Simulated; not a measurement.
# InH2F (SMILES [H][In]([H])[F]): the vertical energy of the triplet above the singlet, rung by rung

The species is InH2F (4 atoms), meant as a singlet with charge 0. As SMILES, `[H][In]([H])[F]`. The shape comes from GFN2-xTB, which is rough for such elements, and wasn't checked as a minimum.

Quantity: the vertical energy of the triplet above the singlet, in eV. The values are calculated.

```csv
level,kind,program,value (eV),less FCI/STO-3G,CPU time (all runs)
HF/STO-3G,Hartree–Fock,unnamed code,4.31,-0.55,1.4 s
BLYP/STO-3G,GGA,unnamed code,3.80,-1.06,4.2 s
revPBE/STO-3G,GGA,unnamed code,3.76,-1.10,4.3 s
r2SCAN/STO-3G,meta-GGA,unnamed code,3.99,-0.87,13 s
B3LYP/STO-3G,global hybrid,unnamed code,4.24,-0.62,4.8 s
CAM-B3LYP/STO-3G,range-separated hybrid,unnamed code,4.43,-0.43,5.6 s
B2PLYP/STO-3G,double hybrid,unnamed code,4.83,-0.03,6.1 s
CCSDT/STO-3G,coupled cluster or CI,unnamed code,4.86,0.00,2.9 s
FCI/STO-3G,exact in the basis,unnamed code,4.86,0.00,18 s
```

FCI/STO-3G is exact within its basis and frozen core, so for wave-function methods in that basis the difference is their error; functionals converge differently with the basis, so for them it is only a difference. All-electron rows without a relativistic Hamiltonian named are non-relativistic. Spin-orbit coupling, which can split open shells on such heavy atoms by tenths of an eV, is left out. The values span 3.76 to 4.86 eV. All rows use very small basis sets, so even the best lies far from the true value. In the correlated wave-function rows the outer d shell of In is correlated, in sets not made for it. CPU times are rough (shared hosts): they show what a rung costs within a factor of a few.

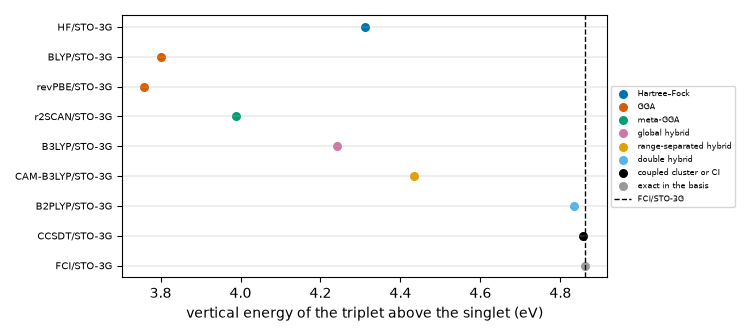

The values of the table, level by level.

Hardware for the timed runs behind this: one thread of Arm Neoverse V2. The machines were shared with other jobs. The program was a development build.
